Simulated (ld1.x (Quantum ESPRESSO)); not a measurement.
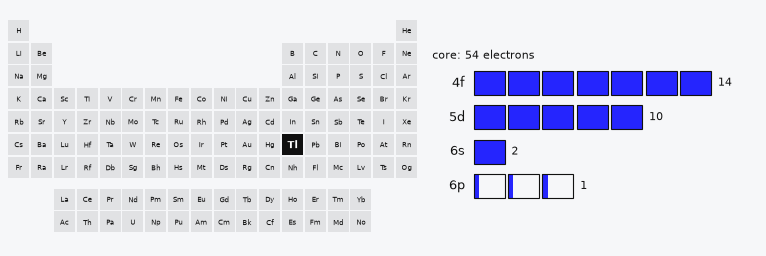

Left, the place of thallium in the periodic table; right, the valence shells of the reference configuration: a box for each of the 2l + 1 orbitals, shaded by the share of the shell that is filled, with the electron count at the right.

## Pseudopotential generation for Tl

Thallium (Tl, Z = 81), core [Xe], reference valence 4f14 5d10 6s2 6p1, valence charge 27. Level asked for: ultrasoft potential, Wu–Cohen, scalar-relativistic, made with ld1.x (Quantum ESPRESSO) 7.5.

Input file:
```
 &input
   title='Tl', zed=81., rel=1, dft='WC', iswitch=3,
   config='[Xe] 4f14 5d10 6s2 6p1',
   nld=4, rlderiv=3.05, eminld=-10.0, emaxld=5.0, deld=0.04
 /
 &inputp
   pseudotype=3, tm=.true., lloc=-1, rcloc=1.95,
   nlcc=.false.,
   file_pseudopw='Tl.UPF', file_wfcaegen='ae.wfc', file_wfcncgen='nc.wfc', file_beta='beta', file_chi='chi', file_wfcusgen='us.wfc'
 /
8
6S  1  0   2.00   0.00  2.00  2.30  0.0
6S  1  0   0.00  -0.40  2.00  2.30  0.0
6P  2  1   1.00   0.00  2.20  2.80  0.0
6P  2  1   0.00   0.40  2.20  2.80  0.0
5D  3  2  10.00   0.00  1.95  2.15  0.0
5D  3  2   0.00  -0.80  1.95  2.15  0.0
4F  4  3  14.00   0.00  0.65  0.85  0.0
4F  4  3   0.00  -4.40  0.65  0.85  0.0
 &test
   configts(1)='4f14 5d10 6s2 6p1'
 /
```

Command:
```bash
ld1.x < Tl.in > Tl.out
```

Log:
```
     Program LD1 v.7.5
     --------------------------- All-electron run ----------------------------

     Tl
     scalar relativistic calculation

     atomic number is 81.00
     dft =WC   lsd =0 sic =0 latt =0  beta=0.20 tr2=1.0E-14
     Exchange-correlation= WC
                           (   1   4  11   4   0   0   0)
     mesh =1281 r(mesh) = 100.03807 a.u. xmin = -7.00 dx = 0.01250
     1 Ry =  13.60569312 eV, c = 137.03599908

     n l     nl                  e(Ry)          e(Ha)          e(eV)
     1 0     1S 1( 2.00)     -6293.8137     -3146.9068    -85631.6977
     2 0     2S 1( 2.00)     -1120.5745      -560.2873    -15246.1931
     2 1     2P 1( 6.00)      -963.7187      -481.8593    -13112.0605
     3 0     3S 1( 2.00)      -267.4609      -133.7304     -3638.9908
     3 1     3P 1( 6.00)      -222.3261      -111.1630     -3024.9005
     4 0     4S 1( 2.00)       -59.6810       -29.8405      -812.0013
     4 1     4P 1( 6.00)       -44.8883       -22.4442      -610.7369
     3 2     3D 1(10.00)      -175.5841       -87.7921     -2388.9438
     5 0     5S 1( 2.00)        -9.6308        -4.8154      -131.0340
     5 1     5P 1( 6.00)        -5.5914        -2.7957       -76.0754
     4 2     4D 1(10.00)       -27.5592       -13.7796      -374.9624
     4 3     4F 1(14.00)        -8.3834        -4.1917      -114.0613
     5 2     5D 1(10.00)        -1.1355        -0.5678       -15.4496
     6 0     6S 1( 2.00)        -0.7058        -0.3529        -9.6032
     6 1     6P 1( 1.00)        -0.1711        -0.0855        -2.3273

     final scf error:  4.7E-15 reached in  27 iterations

     Etot =  -40489.275171 Ry,  -20244.637585 Ha, -550884.652744 eV

     Ekin =   45619.619532 Ry,   22809.809766 Ha,  620686.543738 eV
     Encl = -100996.640756 Ry,  -50498.320378 Ha,-1374129.300583 eV
     Eh   =   15641.745929 Ry,    7820.872965 Ha,  212816.795018 eV
     Exc  =    -753.999875 Ry,    -376.999938 Ha,  -10258.690918 eV

     normalization and overlap integrals

     s(1S/1S) =  1.000000  <r> =   0.0163  <r2> =    0.0004  r(max) =   0.0100
     s(2S/2S) =  1.000000  <r> =   0.0687  <r2> =    0.0056  r(max) =   0.0582
     s(2P/2P) =  1.000000  <r> =   0.0623  <r2> =    0.0048  r(max) =   0.0482
     s(3S/3S) =  1.000000  <r> =   0.1776  <r2> =    0.0361  r(max) =   0.1642
     s(3P/3P) =  1.000000  <r> =   0.1793  <r2> =    0.0373  r(max) =   0.1642
     s(4S/4S) =  1.000000  <r> =   0.3916  <r2> =    0.1731  r(max) =   0.3699
     s(4P/4P) =  1.000000  <r> =   0.4176  <r2> =    0.1982  r(max) =   0.3889
     s(3D/3D) =  1.000000  <r> =   0.1624  <r2> =    0.0309  r(max) =   0.1327
     s(5S/5S) =  1.000000  <r> =   0.8765  <r2> =    0.8614  r(max) =   0.8030
     s(5P/5P) =  1.000000  <r> =   1.0072  <r2> =    1.1460  r(max) =   0.8986
     s(4D/4D) =  1.000000  <r> =   0.4398  <r2> =    0.2233  r(max) =   0.3938
     s(4F/4F) =  1.000000  <r> =   0.4677  <r2> =    0.2629  r(max) =   0.3563
     s(5D/5D) =  1.000000  <r> =   1.3919  <r2> =    2.2821  r(max) =   1.1113
     s(6S/6S) =  1.000000  <r> =   2.4690  <r2> =    6.9576  r(max) =   2.0762
     s(6P/6P) =  1.000000  <r> =   3.7903  <r2> =   17.0899  r(max) =   2.8736

     ------------------------ End of All-electron run ------------------------

     --------------------- Generating US pseudopotential ---------------------

      Generating local potential from pseudized AE potential:
      Matching radius rcloc =   1.9500

      Local pseudo, rcloc= 1.926 Estimated cut-off energy=     6.81 Ry

      Wfc   6S  rcut= 2.025  Using Troullier-Martins method
      Wfc-us  6S rcutus= 2.295  Estimated cut-off energy=     8.77 Ry

      Wfc   6S  rcut= 2.025  Using Troullier-Martins method
      Wfc-us  6S rcutus= 2.295  Estimated cut-off energy=     9.29 Ry

      Wfc   6P  rcut= 2.183  Using Troullier-Martins method
      Wfc-us  6P rcutus= 2.803  Estimated cut-off energy=     9.48 Ry

      Wfc   6P  rcut= 2.183  Using Troullier-Martins method
      Wfc-us  6P rcutus= 2.803  Estimated cut-off energy=    10.49 Ry

      Wfc   5D  rcut= 1.926  Using Troullier-Martins method
      Wfc-us  5D rcutus= 2.129  Estimated cut-off energy=    26.42 Ry

      Wfc   5D  rcut= 1.926  Using Troullier-Martins method
      Wfc-us  5D rcutus= 2.129  Estimated cut-off energy=    30.38 Ry

      Wfc   4F  rcut= 0.657  Using Troullier-Martins method
      Wfc-us  4F rcutus= 0.844  Estimated cut-off energy=   228.52 Ry

      Wfc   4F  rcut= 0.657  Using Troullier-Martins method
      Wfc-us  4F rcutus= 0.844  Estimated cut-off energy=   356.10 Ry

     ------------------- End of pseudopotential generation -------------------

     --------------------------- All-electron run ----------------------------

     Tl
     scalar relativistic calculation

     atomic number is 81.00
     dft =WC   lsd =0 sic =0 latt =0  beta=0.20 tr2=1.0E-14
     Exchange-correlation= WC
                           (   1   4  11   4   0   0   0)
     mesh =1281 r(mesh) = 100.03807 a.u. xmin = -7.00 dx = 0.01250
     1 Ry =  13.60569312 eV, c = 137.03599908

     n l     nl                  e(Ry)          e(Ha)          e(eV)
     1 0     1S 1( 2.00)     -6293.8137     -3146.9068    -85631.6977
     2 0     2S 1( 2.00)     -1120.5745      -560.2873    -15246.1931
     2 1     2P 1( 6.00)      -963.7187      -481.8593    -13112.0605
     3 0     3S 1( 2.00)      -267.4609      -133.7304     -3638.9908
     3 1     3P 1( 6.00)      -222.3261      -111.1630     -3024.9005
     4 0     4S 1( 2.00)       -59.6810       -29.8405      -812.0013
     4 1     4P 1( 6.00)       -44.8883       -22.4442      -610.7369
     3 2     3D 1(10.00)      -175.5841       -87.7921     -2388.9438
     5 0     5S 1( 2.00)        -9.6308        -4.8154      -131.0340
     5 1     5P 1( 6.00)        -5.5914        -2.7957       -76.0754
     4 2     4D 1(10.00)       -27.5592       -13.7796      -374.9624
     4 3     4F 1(14.00)        -8.3834        -4.1917      -114.0613
     5 2     5D 1(10.00)        -1.1355        -0.5678       -15.4496
     6 0     6S 1( 2.00)        -0.7058        -0.3529        -9.6032
     6 1     6P 1( 1.00)        -0.1711        -0.0855        -2.3273

     final scf error:  4.7E-15 reached in  27 iterations

     Etot =  -40489.275171 Ry,  -20244.637585 Ha, -550884.652744 eV

     Ekin =   45619.619532 Ry,   22809.809766 Ha,  620686.543738 eV
     Encl = -100996.640756 Ry,  -50498.320378 Ha,-1374129.300583 eV
     Eh   =   15641.745929 Ry,    7820.872965 Ha,  212816.795018 eV
     Exc  =    -753.999875 Ry,    -376.999938 Ha,  -10258.690918 eV

     normalization and overlap integrals

     s(1S/1S) =  1.000000  <r> =   0.0163  <r2> =    0.0004  r(max) =   0.0100
     s(2S/2S) =  1.000000  <r> =   0.0687  <r2> =    0.0056  r(max) =   0.0582
     s(2P/2P) =  1.000000  <r> =   0.0623  <r2> =    0.0048  r(max) =   0.0482
     s(3S/3S) =  1.000000  <r> =   0.1776  <r2> =    0.0361  r(max) =   0.1642
     s(3P/3P) =  1.000000  <r> =   0.1793  <r2> =    0.0373  r(max) =   0.1642
     s(4S/4S) =  1.000000  <r> =   0.3916  <r2> =    0.1731  r(max) =   0.3699
     s(4P/4P) =  1.000000  <r> =   0.4176  <r2> =    0.1982  r(max) =   0.3889
     s(3D/3D) =  1.000000  <r> =   0.1624  <r2> =    0.0309  r(max) =   0.1327
     s(5S/5S) =  1.000000  <r> =   0.8765  <r2> =    0.8614  r(max) =   0.8030
     s(5P/5P) =  1.000000  <r> =   1.0072  <r2> =    1.1460  r(max) =   0.8986
     s(4D/4D) =  1.000000  <r> =   0.4398  <r2> =    0.2233  r(max) =   0.3938
     s(4F/4F) =  1.000000  <r> =   0.4677  <r2> =    0.2629  r(max) =   0.3563
     s(5D/5D) =  1.000000  <r> =   1.3919  <r2> =    2.2821  r(max) =   1.1113
     s(6S/6S) =  1.000000  <r> =   2.4690  <r2> =    6.9576  r(max) =   2.0762
     s(6P/6P) =  1.000000  <r> =   3.7903  <r2> =   17.0899  r(max) =   2.8736

     ------------------------ End of All-electron run ------------------------

     Computing logarithmic derivative in   3.03989
     Message from routine run_pseudo:
     Warning: convergence not achieved
     Computing logarithmic derivative in   3.03989
     Computing the partial wave expansion
     R is outside the sphere for l=    0 j= 0.00
     R is outside the sphere for l=    0 j= 0.00
     R is outside the sphere for l=    1 j= 0.00
     R is outside the sphere for l=    1 j= 0.00
     R is outside the sphere for l=    2 j= 0.00
     R is outside the sphere for l=    2 j= 0.00
     R is outside the sphere for l=    3 j= 0.00
     R is outside the sphere for l=    3 j= 0.00

     ---------------------- Testing the pseudopotential ----------------------

     Tl
     scalar relativistic calculation

     atomic number is 81.00   valence charge is 27.00
     dft =WC   lsd =0 sic =0 latt =0  beta=0.20 tr2=1.0E-14
     mesh =1281 r(mesh) = 100.03807 xmin = -7.00 dx = 0.01250

     n l     nl             e AE (Ry)        e PS (Ry)    De AE-PS (Ry)
     4 3     4F   1(14.00)       -8.38335       -8.38335       -0.00000
     3 2     5D   1(10.00)       -1.13553       -1.13553        0.00000
     1 0     6S   1( 2.00)       -0.70582       -0.70583        0.00000
     2 1     6P   1( 1.00)       -0.17106       -0.17106        0.00000

     eps = 5.3E-09  iter =201

     Etot =  -40489.275171 Ry,  -20244.637585 Ha, -550884.652744 eV
     Etotps =  -838.658826 Ry,    -419.329413 Ha,  -11410.534619 eV

     Ekin =     255.742535 Ry,     127.871267 Ha,    3479.554443 eV
     Encl =   -1604.697438 Ry,    -802.348719 Ha,  -21833.020894 eV
     Ehrt =     728.133911 Ry,     364.066955 Ha,    9906.766545 eV
     Ecxc =     -64.130735 Ry,     -32.065367 Ha,    -872.543097 eV
     Epseu=    -153.707099 Ry,     -76.853549 Ha,   -2091.291617 eV

     ---------------------- End of pseudopotential test ----------------------
```

Outcome:

- outcome: not converged
- hardware: 1 CPU thread, shared host
- wall time: 1 s

What went wrong:

The pseudo-atom did not reach self-consistency.
